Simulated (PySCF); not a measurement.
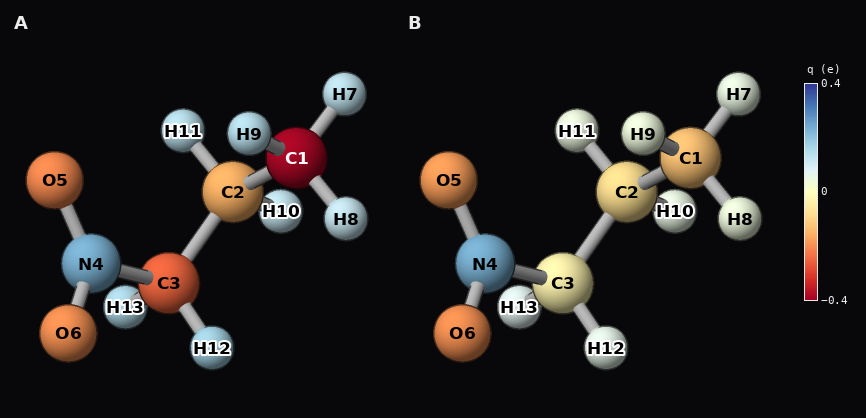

Atomic charges of one calculation by 2 schemes, on one colour scale. Computed geometry: PBE0-D3(BJ)/def2-SVP optimisation. No frequency run is at hand to confirm it as a minimum. Level of theory: PBE0/IGLO-III (PySCF 2.14.0).

The schemes are Hirshfeld, Mulliken. Which panel shows which?

A Mulliken, B Hirshfeld.

List the charges (e), one line for each set of equivalent atoms.

```csv
atom,Mulliken,Hirshfeld
C1,−0.38,−0.12
C2,−0.15,−0.08
C3,−0.25,−0.03
N4,0.23,0.23
O5,−0.20,−0.18
O6,−0.19,−0.19
H7,0.13,0.05
H8,0.11,0.04
H9,0.14,0.04
H10,0.12,0.05
H11,0.14,0.05
H12,0.17,0.06
H13,0.15,0.07
```

Timing: the PBE0/IGLO-III NMR shielding run behind this (13 atoms in its input) took 27 s (wall time) on one thread of AMD EPYC 7B13, with a peak memory of 1.1 GiB. The host was shared with other jobs.
